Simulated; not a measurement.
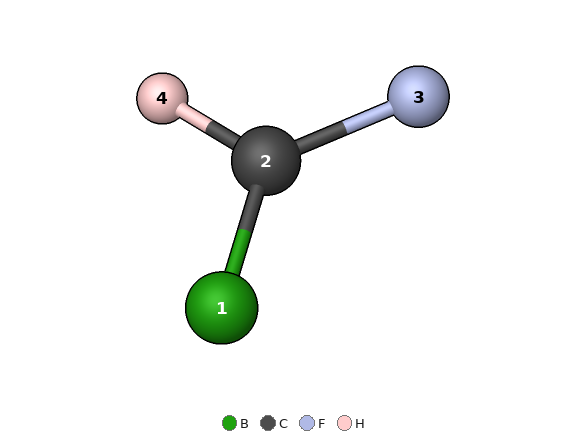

The species is neutral and a spin doublet. Computed geometry: PBE-D4/def2-SVP optimisation. No frequency run is at hand to confirm it as a minimum.

Estimate the angles B1–C2–F3, B1–C2–H4, F3–C2–H4.

```csv
angle,degrees
B1–C2–F3,129.1
B1–C2–H4,115.7
F3–C2–H4,114.8
```

Time and hardware: the calculation behind this (4 atoms in its input) took 22 s of wall time on 2 threads of Arm Neoverse V1. The host was shared, and the program was a development build.
